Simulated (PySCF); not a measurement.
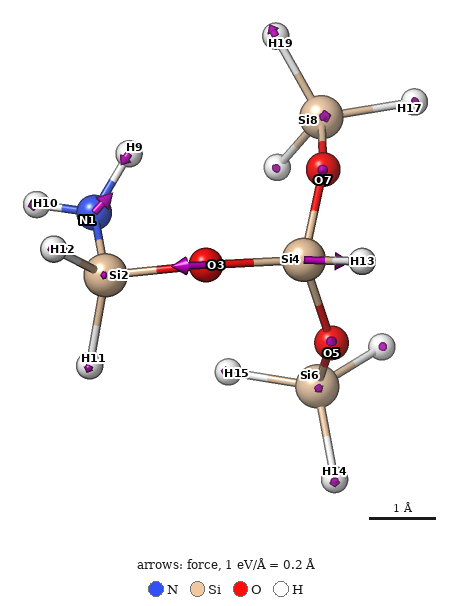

Starting geometry of Si₄NH₁₁O₃ with the computed forces as purple arrows. The picture is a ball-and-stick view, seen at a tilt.

The start comes from GFN2-xTB. Its atoms were then displaced at random by about 0.01 Å.

Method: PBE0-D3(BJ)/def2-SVP geometry optimisation, gas phase in PySCF. 

Is this structure relaxed? If not, where do the atoms go?

It isn't relaxed: the largest force vector, on a Si atom, is 3.59 eV/Å. The final displacements have little in common with the starting forces (cosine between the two patterns 0.03). After 17 geometry steps the energy has fallen by 15.1 kcal/mol. The largest move after the best rigid fit is that of an H atom, 1.47 Å. Largest moves by element: H 1.47 Å, N 0.34 Å, Si 0.25 Å, O 0.22 Å. Among the contacts that change: O–Si 1.553 → 1.644 Å, H–Si 1.446 → 1.493 Å, O–Si 1.616 → 1.658 Å, H–N 1.042 → 1.012 Å. Bond angles that change, for instance: Si–O–Si 143.3° → 152.1°, Si–O–Si 143.0° → 135.0°, N–Si–H 116.9° → 109.4°. Among other motions, groups turn about O–Si by about 35°, O–Si by about 25°.

Time and hardware: the PBE0-D3(BJ)/def2-SVP geometry optimisation behind this (19 atoms in its input) took 10 min of wall time on one thread of Arm Neoverse N1, with a peak memory of 0.86 GiB. The host was shared, so the time is rough.
